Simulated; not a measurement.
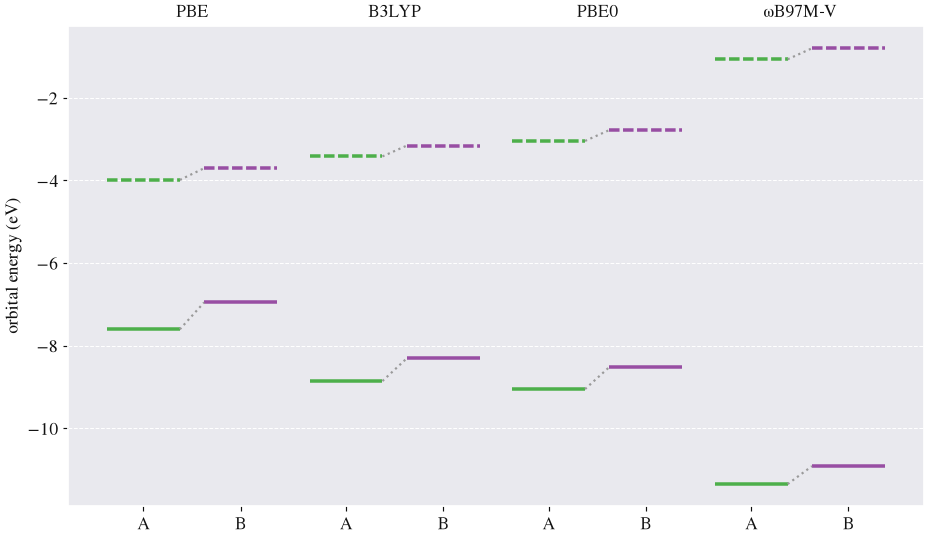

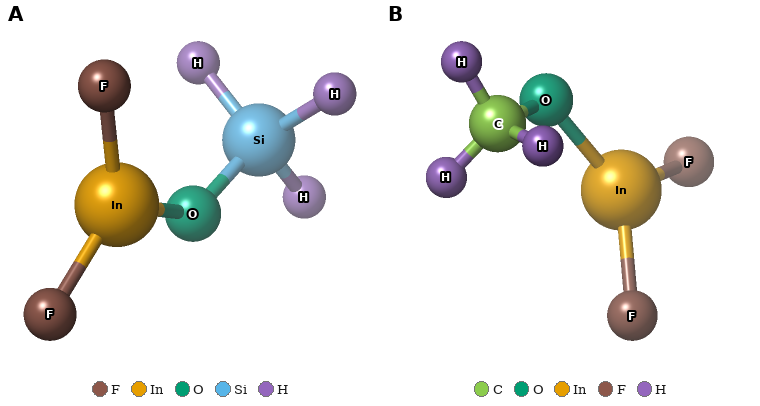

One change: A, InSiH₃OF₂ (SMILES [F][In]([F])[O][SiH3]), becomes B, CH₃F₂InO (SMILES C[O][In]([F])[F]). SiH₃ on O is replaced by CH₃. HOMO (solid) and LUMO (dashed) computed in def2-TZVPP at PBE0-D4/def2-TZVP geometries, both minima by their frequencies, gas phase.

What does the change do to HOMO and LUMO?

PBE: the HOMO rises by 0.65 eV, the LUMO rises by 0.28 eV, and the separation goes from 3.62 to 3.25 eV. B3LYP: the HOMO rises by 0.55 eV, the LUMO rises by 0.26 eV, and the separation goes from 5.44 to 5.15 eV. PBE0: the HOMO rises by 0.53 eV, the LUMO rises by 0.26 eV, and the separation goes from 6.01 to 5.74 eV. ωB97M-V: the HOMO rises by 0.43 eV, the LUMO rises by 0.27 eV, and the separation goes from 10.28 to 10.11 eV.

Do the functionals agree on the effect?

They agree on the direction for both levels; the HOMO shift lies between 0.43 and 0.65 eV and the LUMO shift between 0.26 and 0.28 eV, while the separations themselves differ by up to 6.9 eV between functionals.

Known limits of this run: core potentials past krypton; spin-orbit coupling is left out, and with In it can shift these values; one conformer of each flexible molecule.
